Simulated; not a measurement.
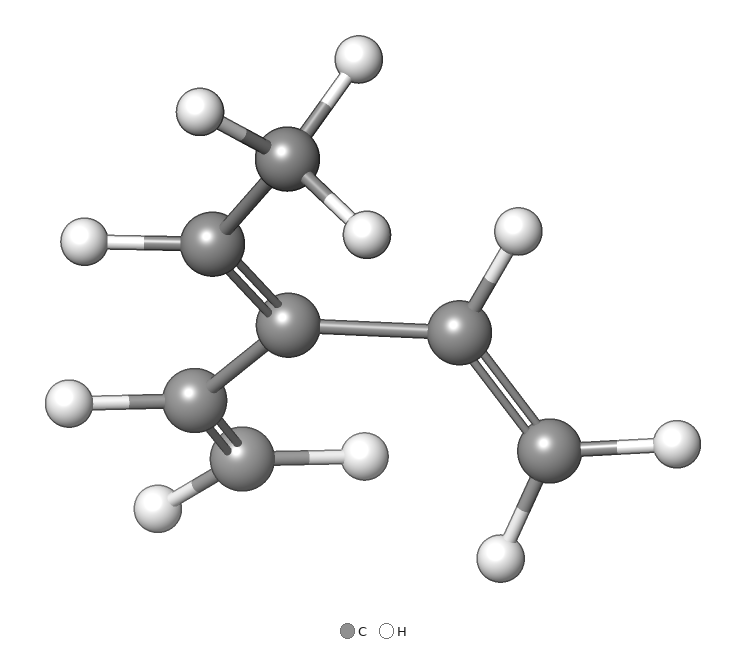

Multiple sticks mark multiple bonds (one Kekulé form).

Computed geometry: PBE-D4/def2-SVP optimisation. No frequency run is at hand to confirm it as a minimum.

Count the atoms of each element.

Answer. C₇H₁₀, 17 atoms: 7 carbon and 10 hydrogen.

What is the point group of this geometry?

Answer. C1.

Count the bonded pairs by element.

Answer. 10 C–H, 6 C–C.

The calculation behind this (17 atoms in its input) needed 26 s on 2 threads of AMD EPYC 7R13. The host was shared, so the time is rough. The program was a development build.
